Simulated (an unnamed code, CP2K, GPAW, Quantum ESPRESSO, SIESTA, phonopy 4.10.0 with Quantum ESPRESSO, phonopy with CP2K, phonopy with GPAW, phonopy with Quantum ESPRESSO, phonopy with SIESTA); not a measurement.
**TlGe (Pm-3m): frozen phonons in the unit cell**

Wanted: relaxed cell and Γ modes of TlGe (Pm-3m), from more than one program.

Main program and level: Quantum ESPRESSO 7.5; DFT PBE, plane waves, GBRV ultrasoft pseudopotentials (first level).

The structure was built from a prototype and need not be the compound's stable phase.

## (1) Set-up

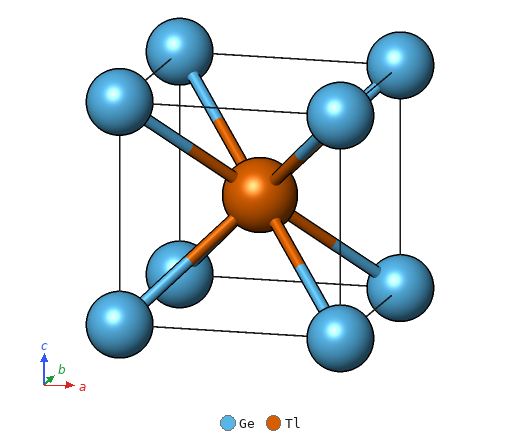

The cell as given, slightly off an axis (germanium blue, thallium orange). Some periodic images of atoms are drawn too.

## (2) A first look

A cheap run with smearing and empty bands tells whether the crystal has a gap, which sets the smearing width and the k meshes later on.

This step: DFT PBE, scalar-relativistic, plane waves, PAW; PAW set soft_1 (unnamed code).

input.yaml

```yaml
crystal:
  lattice:
    - [3.57263198, 0.0, 0.0]
    - [0.0, 3.57263198, 0.0]
    - [0.0, 0.0, 3.57263198]
  atoms:
    - { symbol: Ge, position: [0.0, 0.0, 0.0] }
    - { symbol: Tl, position: [0.5, 0.5, 0.5] }
kpoints:
  mp_grid: { grid: [6, 6, 6] }
hamiltonian:
  xc: pbe
  pseudopotentials: { kind: paw, paw: { folder: soft_1 } }
scf:
  occupations: { method: gaussian, width: 0.1 }
output:
  forces: true
  stress: true
  eigenvalues: true
```

On the command line:

```sh
$ dft run input.yaml --threads 4 --pin off --max-ram 9216MiB --backend cpu --events-out ev --progress --plain --runs-dir out
```

Numbers of over 12 decimals in the logs are rounded to 6 here.

The program printed:

```text
Engine: dft, x86_64-unknown-linux-gnu
Pseudopotentials: kind: paw
Pseudopotential: Ge, paw, valence charge 14, recommended cutoff 420 eV (normal), soft_1/Ge.paw
Pseudopotential: Tl, paw, valence charge 13, recommended cutoff 420 eV (normal), soft_1/Tl.paw
Functional definition: PBE
  parameter kappa = 0.804
  parameter beta = 0.066725
  exchange = pbe_x(kappa = kappa, mu = beta*pi^2/3)
  correlation = pbe_c(beta = beta)
Crystal: 2 atoms, lattice volume = 45.600 Å³
Basis set: ecut = 420 eV, 895 PW (Γ), exchange–correlation on 48×48×48 points (8 copies of the dense FFT grid, shifted against one another)
Bands: 18, of which v1, the nominal top of the filled ones, is band 14 counted from 1 (13 counted from 0)
Symmetry: 48 space group operations
Space group: Pm-3m (ITA 221), of the structure as read, at distance tolerance 3.6e-5 Å
k-points: 20 of 216
[...]
E_ewald      = -2675.309493
  E_smearing   = -0.011171  (= −TS)
  E_closure    = -0.000000  (closes the sum)
  Σ components = -15740.529545   (vs F -15740.529545, Δ=0.00e0)
--- Forces (eV/Å), atoms counted from 1 ---
  atom   1  Ge    -0.00000000    -0.00000000    -0.00000000
  atom   2  Tl     0.00000000    -0.00000000    -0.00000000
  max |Σ_I F_I| component: 2.80e-29 eV/Å
--- Stress (GPa, compression-positive) ---
        5.831039       0.000000       0.000000
       -0.000000       5.831039       0.000000
        0.000000       0.000000       5.831039
  P = ⅓ Tr σ = 5.8310 GPa (58.310 kbar)
--- Band table (eV; the first three rows and the last of 20) ---
  k-point 0: bands = [... 10 lower, 0.0721, 9.3373, 11.6169, 11.6169, 11.6169, 17.0900, 17.0900, 21.9902, ... 4 higher]
  k-point 1: bands = [... 10 lower, 0.0752, 7.7328, 12.0192, 12.0192, 12.1696, 17.2218, 18.6387, 20.4023, ... 4 higher]
  k-point 2: bands = [... 10 lower, 0.9938, 5.2296, 13.1183, 13.1183, 13.1341, 16.9432, 17.5602, 18.0284, ... 4 higher]
  k-point 19: bands = [... 10 lower, 4.9161, 8.0697, 10.6461, 10.6461, 10.6461, 11.3385, 11.3385, 11.3385, ... 4 higher]
[key lines of the parts left out:]
SCF converged after 8 iterations
Free energy (F): -15740.529545 eV
Fermi energy:    11.441559 eV
```

Run time: 1.6 s. Hardware: 4 threads of AMD EPYC (Zen 3), shared host; peak memory 0.34 GiB; 3.7 s of CPU time.

Worked out from the results:

```
pressure          : 5.831 GPa
volume per atom   : 22.80 Å³
gap on the k-mesh : 0 eV
```

No gap opens on this mesh, so smearing is kept; the start stands at 5.8 GPa.

## (3) Relaxing the cell, Quantum ESPRESSO PBE

A level has its own equilibrium cell, which is sought here; levels that aren't relaxed below take the first one's cell. Plane waves with GBRV ultrasoft potentials: the basis doesn't move with the atoms and converges with the cutoff.

This step: DFT PBE, plane waves, GBRV ultrasoft pseudopotentials (Quantum ESPRESSO 7.5).

relax.py

```python
import os
import numpy as np
from ase.io import read, write
from ase.calculators.espresso import Espresso, EspressoProfile
from ase.constraints import FixSymmetry
from ase.optimize import BFGS
from ase.filters import FrechetCellFilter

def calculator(label):
    return Espresso(profile=EspressoProfile(command='mpirun -n 4 pw.x -nk 4', pseudo_dir=os.path.abspath('pseudo')), directory=label,
                    pseudopotentials={'Ge': 'Ge.upf', 'Tl': 'Tl.upf'}, kpts=(12, 12, 12),
                    input_data=dict(ecutwfc=61.0, ecutrho=366.0, occupations='smearing', smearing='fd', degauss=0.00735, conv_thr=1e-10,
                                    mixing_beta=0.7, electron_maxstep=200, tprnfor=True, tstress=True, disk_io='none'))

atoms = read('POSCAR')
atoms.set_constraint(FixSymmetry(atoms, symprec=1e-3))
atoms.calc = calculator('relax')
opt = BFGS(FrechetCellFilter(atoms), trajectory='relax.traj')
if not opt.run(fmax=0.002, steps=80):
    raise RuntimeError('relaxation not converged')
print('cell', atoms.cell.cellpar().round(4), 'volume per atom', round(atoms.get_volume() / len(atoms), 4))
```

POSCAR

```
Ge Tl
 1.0000000000000000
     3.5726319800000002    0.0000000000000000    0.0000000000000000
     0.0000000000000000    3.5726319800000002    0.0000000000000000
     0.0000000000000000    0.0000000000000000    3.5726319800000002
 Ge  Tl 
   1   1
Direct
  0.0000000000000000  0.0000000000000000  0.0000000000000000
  0.5000000000000000  0.5000000000000000  0.5000000000000000
```

On the command line:

```sh
$ python relax.py
```

The program printed:

```text
[clock times left out]
Step          Energy          fmax
BFGS:    0    -4878.533232        0.733255
BFGS:    1    -4878.555113        0.597731
BFGS:    2    -4878.604396        0.065252
BFGS:    3    -4878.605550        0.007654
BFGS:    4    -4878.605627        0.000782
cell [ 3.6871  3.6871  3.6871 90.     90.     90.    ] volume per atom 25.0631
```

The steps of the relaxation:

```
step  energy less that of the first step (eV)  volume (Å³)
   1                                   0.0000        45.60
   2                                  -0.0219        46.32
   3                                  -0.0712        49.65
   4                                  -0.0723        50.07
   5                                  -0.0724        50.13
```

```
conventional cell, symmetrised  before  after  change
                         a (Å)   3.573  3.687  +3.2 %
                         b (Å)   3.573  3.687  +3.2 %
                         c (Å)   3.573  3.687  +3.2 %
              volume (Å³/atom)   22.80  25.06  +9.9 %
```

The relaxed structure:

```xyz
2
Lattice="3.6871 0.0000 0.0000 0.0000 3.6871 0.0000 0.0000 0.0000 3.6871" Properties=species:S:1:pos:R:3 pbc="T T T"
Ge    0.0000    0.0000    0.0000
Tl    1.8436    1.8436    1.8436
```

Worked out from the results:

```yaml
volume_per_atom: 25.06 Å³
```

The cutoff is raised for this step, since the stress converges more slowly than the forces and a low one would shrink the cell.

## (4) Forces on displaced atoms, Quantum ESPRESSO PBE (own cell)

At the zone centre all cells move alike, so single atoms of the unit cell are moved, by 0.01 Å along the few directions that symmetry leaves unlike.

forces.py

```python
import os
import numpy as np
from ase.io import read, write
from ase.calculators.espresso import Espresso, EspressoProfile
from glob import glob

def calculator(label):
    return Espresso(profile=EspressoProfile(command='mpirun -n 4 pw.x -nk 4', pseudo_dir=os.path.abspath('pseudo')), directory=label,
                    pseudopotentials={'Ge': 'Ge.upf', 'Tl': 'Tl.upf'}, kpts=(12, 12, 12),
                    input_data=dict(ecutwfc=45.0, ecutrho=270.0, occupations='smearing', smearing='fd', degauss=0.00735, conv_thr=1e-10,
                                    mixing_beta=0.7, electron_maxstep=200, tprnfor=True, tstress=False, disk_io='none'))

forces = []
for name in sorted(glob('POSCAR-*')):
    atoms = read(name, format='vasp')
    atoms.calc = calculator(name.replace('POSCAR', 'disp'))
    forces.append(atoms.get_forces())
    print(name, 'energy', round(atoms.get_potential_energy(), 6), 'eV  largest force', round(float(abs(forces[-1]).max()), 5), 'eV/A', flush=True)
np.save('forces.npy', np.array(forces))
```

POSCAR

```
Ge Tl
 1.0000000000000000
     3.6871264000000017    0.0000000000000000    0.0000000000000000
     0.0000000000000000    3.6871264000000017    0.0000000000000000
     0.0000000000000000    0.0000000000000000    3.6871264000000017
 Ge  Tl 
   1   1
Direct
  0.0000000000000000  0.0000000000000000  0.0000000000000000
  0.5000000000000000  0.5000000000000000  0.5000000000000000
```

displace.py

```python
import phonopy
from phonopy.interface.calculator import read_crystal_structure, write_supercells_with_displacements

cell, info = read_crystal_structure('POSCAR', interface_mode='vasp')
ph = phonopy.Phonopy(cell, supercell_matrix=[1, 1, 1], primitive_matrix='P')
ph.generate_displacements(distance=0.01)
write_supercells_with_displacements('vasp', ph.supercell, ph.supercells_with_displacements)
ph.save('phonopy_disp.yaml')
print(len(ph.supercells_with_displacements), 'displaced supercells of', len(ph.supercell), 'atoms')
```

On the command line:

```sh
$ python displace.py
$ python forces.py
```

The program printed:

```text
POSCAR-001 energy -4878.581309 eV  largest force 0.01331 eV/A
POSCAR-002 energy -4878.581308 eV  largest force 0.01337 eV/A
```

The largest force component is 0.013 eV/Å. The forces are taken at 45 Ry, well under the cutoff of the relaxation, so they carry a larger basis error.

## (5) Force constants by phonopy, Quantum ESPRESSO PBE (own cell)

Forces over shifts give the constants, symmetry fills in the rest, and the drift of the forces is removed so that the acoustic modes vanish at Γ.

phonons.py

```python
import numpy as np
import phonopy

ph = phonopy.load('phonopy_disp.yaml', produce_fc=False, is_nac=False)
f = np.load('forces.npy')
ph.forces = f - f.mean(axis=1, keepdims=True)
ph.produce_force_constants()
ph.symmetrize_force_constants()
ph.run_qpoints([[0, 0, 0]])
print('THz', np.round(ph.qpoints.frequencies[0], 3))
ph.set_irreps([0, 0, 0], degeneracy_tolerance=0.05)
ph.show_irreps()
```

On the command line:

```sh
$ python phonons.py
```

The program printed:

```text
THz [-0.     0.     0.     2.466  2.466  2.466]

-------------------------------
  Irreducible representations
-------------------------------
q-point: [0. 0. 0.]
Point group: m-3m
Point group at q-point: m-3m

Original rotation matrices:

     1         2         3         4         5         6
 --------  --------  --------  --------  --------  --------
  1  0  0  -1  0  0   0 -1  0   0  1  0  -1  0  0   1  0  0
  0  1  0   0 -1  0   1  0  0  -1  0  0   0 -1  0   0  1  0
  0  0  1   0  0 -1   0  0  1   0  0 -1   0  0  1   0  0 -1

     7         8         9        10        11        12
 --------  --------  --------  --------  --------  --------
  0  1  0   0 -1  0   1  0  0  -1  0  0   0 -1  0   0  1  0
 -1  0  0   1  0  0   0 -1  0   0  1  0  -1  0  0   1  0  0
  0  0  1   0  0 -1   0  0 -1   0  0  1   0  0 -1   0  0  1

    13        14        15        16        17        18
 --------  --------  --------  --------  --------  --------
 -1  0  0   1  0  0   0  1  0   0 -1  0   0  0  1   0  0 -1
  0  1  0   0 -1  0   1  0  0  -1  0  0   1  0  0  -1  0  0
  0  0 -1   0  0  1   0  0 -1   0  0  1   0  1  0   0 -1  0

    19        20        21        22        23        24
 --------  --------  --------  --------  --------  --------
  0  0  1   0  0 -1   0  0  1   0  0 -1   0  0  1   0  0 -1
  0 -1  0   0  1  0  -1  0  0   1  0  0   0  1  0   0 -1  0
  1  0  0  -1  0  0   0 -1  0   0  1  0  -1  0  0   1  0  0

    25        26        27        28        29        30
 --------  --------  --------  --------  --------  --------
  0  0 -1   0  0  1   0  0 -1   0  0  1   0  0 -1   0  0  1
  1  0  0  -1  0  0   0 -1  0   0  1  0  -1  0  0   1  0  0
  0 -1  0   0  1  0  -1  0  0   1  0  0   0  1  0   0 -1  0

    31        32        33        34        35        36
 --------  --------  --------  --------  --------  --------
  0  0 -1   0  0  1   0  1  0   0 -1  0   1  0  0  -1  0  0
[...]
37        38        39        40        41        42
 --------  --------  --------  --------  --------  --------
[...]
43        44        45        46        47        48
 --------  --------  --------  --------  --------  --------
[...]
Transformation matrix:

 1.000  0.000  0.000
 0.000  1.000  0.000
 0.000  0.000  1.000

Rotation matrices after transformation matrix:

     E         i        C4        S4       C4^2       sgh
 --------  --------  --------  --------  --------  --------
[...]
C4        S4       C4^2       sgh       C2        sgd
 --------  --------  --------  --------  --------  --------
[...]
C4^2       sgh       C2        sgd       C3        S6
 --------  --------  --------  --------  --------  --------
[...]
C2        sgd       C3        S6        C4        S4
 --------  --------  --------  --------  --------  --------
[...]
C3        S6        C2        sgd       C3        S6
 --------  --------  --------  --------  --------  --------
[...]
C4        S4        C3        S6        C4        S4
 --------  --------  --------  --------  --------  --------
[...]
0  1  0   0 -1  0   0  0  1   0  0 -1   0  0  1   0  0 -1
  1  0  0  -1  0  0   1  0  0  -1  0  0   0 -1  0   0  1  0

    C3        S6        C2        sgd       C3        S6
 --------  --------  --------  --------  --------  --------
  0 -1  0   0  1  0  -1  0  0   1  0  0   0 -1  0   0  1  0
  0  0  1   0  0 -1   0  0  1   0  0 -1   0  0 -1   0  0  1
 -1  0  0   1  0  0   0  1  0   0 -1  0   1  0  0  -1  0  0

    C2        sgd       C3        S6        C4        S4
 --------  --------  --------  --------  --------  --------
 -1  0  0   1  0  0   0  1  0   0 -1  0   1  0  0  -1  0  0
  0  0 -1   0  0  1   0  0 -1   0  0  1   0  0 -1   0  0  1
  0 -1  0   0  1  0  -1  0  0   1  0  0   0  1  0   0 -1  0

Character table:

  1 (  -0.000): T1u
    ( 3,   0.0) ( 3, 180.0) ( 1,   0.0) ( 1, 180.0) ( 1, 180.0) ( 1,   0.0)
    ( 1,   0.0) ( 1, 180.0) ( 1, 180.0) ( 1,   0.0) ( 1, 180.0) ( 1,   0.0)
    ( 1, 180.0) ( 1,   0.0) ( 1, 180.0) ( 1,   0.0) ( 0,   0.0) ( 0,   0.0)
    ( 1, 180.0) ( 1,   0.0) ( 0,   0.0) ( 0,   0.0) ( 1,   0.0) ( 1, 180.0)
    ( 0,   0.0) ( 0,   0.0) ( 1, 180.0) ( 1,   0.0) ( 0,   0.0) ( 0,   0.0)
    ( 1,   0.0) ( 1, 180.0) ( 0,   0.0) ( 0,   0.0) ( 1,   0.0) ( 1, 180.0)
    ( 0,   0.0) ( 0,   0.0) ( 1, 180.0) ( 1,   0.0) ( 0,   0.0) ( 0,   0.0)
    ( 1, 180.0) ( 1,   0.0) ( 0,   0.0) ( 0,   0.0) ( 1,   0.0) ( 1, 180.0)

  4 (   2.466): T1u
    ( 3,   0.0) ( 3, 180.0) ( 1,   0.0) ( 1, 180.0) ( 1, 180.0) ( 1,   0.0)
    ( 1,   0.0) ( 1, 180.0) ( 1, 180.0) ( 1,   0.0) ( 1, 180.0) ( 1,   0.0)
    ( 1, 180.0) ( 1,   0.0) ( 1, 180.0) ( 1,   0.0) ( 0,   0.0) ( 0,   0.0)
    ( 1, 180.0) ( 1,   0.0) ( 0,   0.0) ( 0,   0.0) ( 1,   0.0) ( 1, 180.0)
    ( 0,   0.0) ( 0,   0.0) ( 1, 180.0) ( 1,   0.0) ( 0,   0.0) ( 0,   0.0)
    ( 1,   0.0) ( 1, 180.0) ( 0,   0.0) ( 0,   0.0) ( 1,   0.0) ( 1, 180.0)
    ( 0,   0.0) ( 0,   0.0) ( 1, 180.0) ( 1,   0.0) ( 0,   0.0) ( 0,   0.0)
    ( 1, 180.0) ( 1,   0.0) ( 0,   0.0) ( 0,   0.0) ( 1,   0.0) ( 1, 180.0)
```

Numbers from this step:

```yaml
highest_optical_zone_centre_mode_no_lo_to_term: 82.27 cm⁻¹
lowest_optical_zone_centre_mode: 82.27 cm⁻¹
```

No LO-TO term; unit eigenvectors of the mass-weighted matrix. Modes at Γ, with each element's share of the kinetic energy:

```
mode  frequency (cm⁻¹)  symmetry  Ge %  Tl %
   1               0.0       T1u    26    74
   2               0.0       T1u    26    74
   3               0.0       T1u    26    74
   4              82.3       T1u    74    26
   5              82.3       T1u    74    26
   6              82.3       T1u    74    26
```

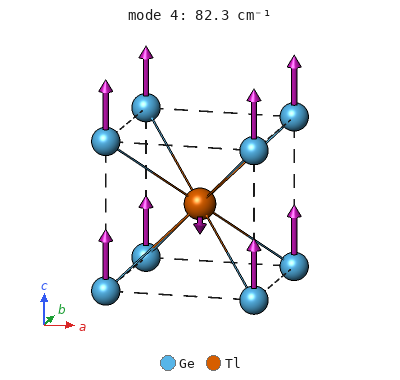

Displacement patterns of mode 4 at Γ; arrows are exaggerated. Some periodic images of atoms are drawn too.

The lowest optical mode at Γ lies at 82 cm⁻¹.

## (6) Relaxing the cell, CP2K PBE DZVP-MOLOPT-SR-GTH

A level has its own equilibrium cell, which is sought here; levels that aren't relaxed below take the first one's cell. Gaussian orbitals (DZVP-MOLOPT-SR-GTH) carry the states and a plane-wave grid the density; both limit the forces.

This step: DFT PBE, Gaussian and plane waves, DZVP-MOLOPT-SR-GTH basis, GTH pseudopotentials (CP2K 2026.2).

relax.py

```python
import os
import numpy as np
from ase.io import read, write
from ase.units import Rydberg
from ase.calculators.cp2k import CP2K
from ase.constraints import FixSymmetry
from ase.optimize import BFGS
from ase.filters import FrechetCellFilter

INP = '''&FORCE_EVAL
 &DFT
  &XC
   &XC_FUNCTIONAL PBE
   &END
  &END
  &MGRID
   REL_CUTOFF 60
  &END
  &QS
   EPS_DEFAULT 1E-12
  &END
  &KPOINTS
   SCHEME MONKHORST-PACK 12 12 12
   GAMMA_CENTERED T
  &END
  &SCF
   EPS_SCF 2E-8
   SCF_GUESS ATOMIC
   ADDED_MOS 8
   &DIAGONALIZATION
   &END
   &MIXING
    METHOD BROYDEN_MIXING
    ALPHA 0.2
    NBUFFER 10
   &END
   &SMEAR
    METHOD FERMI_DIRAC
    ELECTRONIC_TEMPERATURE 1160
   &END
  &END
 &END
&END'''

def calculator(label):
    return CP2K(command='mpirun -n 4 cp2k.psmp -s', label=label, xc=None, basis_set='DZVP-MOLOPT-SR-GTH', basis_set_file='BASIS_MOLOPT',
                potential_file='GTH_POTENTIALS', pseudo_potential='GTH-PBE', cutoff=800 * Rydberg, max_scf=200,
                stress_tensor=True, print_level='MEDIUM', inp=INP)

atoms = read('POSCAR')
atoms.set_constraint(FixSymmetry(atoms, symprec=1e-3))
atoms.calc = calculator('relax')
opt = BFGS(FrechetCellFilter(atoms), trajectory='relax.traj')
if not opt.run(fmax=0.002, steps=80):
    raise RuntimeError('relaxation not converged')
print('cell', atoms.cell.cellpar().round(4), 'volume per atom', round(atoms.get_volume() / len(atoms), 4))
```

POSCAR is that of step 4.

On the command line:

```sh
$ python relax.py
```

The program printed:

```text
[clock times left out]
Step          Energy          fmax
BFGS:    0    -1464.364102        0.214225
BFGS:    1    -1464.365920        0.181785
BFGS:    2    -1464.370727        0.007077
BFGS:    3    -1464.370735        0.000249
cell [ 3.7259  3.7259  3.7259 90.     90.     90.    ] volume per atom 25.8614
```

Hardware: 4 MPI ranks.

The steps of the relaxation:

```
step  energy less that of the first step (eV)  volume (Å³)
   1                                   0.0000        50.13
   2                                  -0.0018        50.36
   3                                  -0.0066        51.67
   4                                  -0.0066        51.72
```

```
conventional cell, symmetrised  before  after  change
                         a (Å)   3.687  3.726  +1.1 %
                         b (Å)   3.687  3.726  +1.1 %
                         c (Å)   3.687  3.726  +1.1 %
              volume (Å³/atom)   25.06  25.86  +3.2 %
```

The relaxed structure:

```xyz
2
Lattice="3.7259 0.0000 0.0000 0.0000 3.7259 0.0000 0.0000 0.0000 3.7259" Properties=species:S:1:pos:R:3 pbc="T T T"
Ge    0.0000    0.0000    0.0000
Tl    1.8629    1.8629    1.8629
```

Worked out from the results:

* volume per atom: 25.86 Å³

Its volume is 3.2 % above that of the first level.

## (7) Forces on displaced atoms, CP2K PBE DZVP-MOLOPT-SR-GTH (own cell)

forces.py

```python
import os
import numpy as np
from ase.io import read, write
from ase.units import Rydberg
from ase.calculators.cp2k import CP2K
from glob import glob

INP = '''&FORCE_EVAL
 &DFT
  &XC
   &XC_FUNCTIONAL PBE
   &END
  &END
  &MGRID
   REL_CUTOFF 60
  &END
  &QS
   EPS_DEFAULT 1E-12
  &END
  &KPOINTS
   SCHEME MONKHORST-PACK 12 12 12
   GAMMA_CENTERED T
  &END
  &SCF
   EPS_SCF 2E-8
   SCF_GUESS ATOMIC
   ADDED_MOS 8
   &DIAGONALIZATION
   &END
   &MIXING
    METHOD BROYDEN_MIXING
    ALPHA 0.2
    NBUFFER 10
   &END
   &SMEAR
    METHOD FERMI_DIRAC
    ELECTRONIC_TEMPERATURE 1160
   &END
  &END
 &END
&END'''

def calculator(label):
    return CP2K(command='mpirun -n 4 cp2k.psmp -s', label=label, xc=None, basis_set='DZVP-MOLOPT-SR-GTH', basis_set_file='BASIS_MOLOPT',
                potential_file='GTH_POTENTIALS', pseudo_potential='GTH-PBE', cutoff=800 * Rydberg, max_scf=200,
                stress_tensor=False, print_level='MEDIUM', inp=INP)

forces = []
for name in sorted(glob('POSCAR-*')):
    atoms = read(name, format='vasp')
    atoms.calc = calculator(name.replace('POSCAR', 'disp'))
    forces.append(atoms.get_forces())
    print(name, 'energy', round(atoms.get_potential_energy(), 6), 'eV  largest force', round(float(abs(forces[-1]).max()), 5), 'eV/A', flush=True)
    atoms.calc.close()
np.save('forces.npy', np.array(forces))
```

POSCAR

```
Ge Tl
 1.0000000000000000
     3.7258667000000010    0.0000000000000000    0.0000000000000000
     0.0000000000000000    3.7258667000000010    0.0000000000000000
     0.0000000000000000    0.0000000000000000    3.7258667000000010
 Ge  Tl 
   1   1
Direct
  0.0000000000000000  0.0000000000000000  0.0000000000000000
  0.5000000000000000  0.5000000000000000  0.5000000000000000
```

displace.py is that of step 4.

On the command line:

```sh
$ python displace.py
$ python forces.py
```

The program printed:

```text
POSCAR-001 energy -1464.370674 eV  largest force 0.01212 eV/A
POSCAR-002 energy -1464.370674 eV  largest force 0.01213 eV/A
```

Worked out from the results:

| Property | Result |
| --- | --- |
| net force left over, by displaced cell | 0, 0 eV/Å |

The largest force component is 0.012 eV/Å.

(Continued in part 2 of 2.)

[Host names and launcher messages were left out of these logs when they were recorded.]

[Logs are printed without paths, hosts, clocks, repeated set-up lines and the standing remarks that a program may print on its own settings, such as how far it seeks lower states.]

[Hosts, paths, dates, database ids (printed as entryN), source tags and the programs' standing remarks are cut or masked in the printed files.]
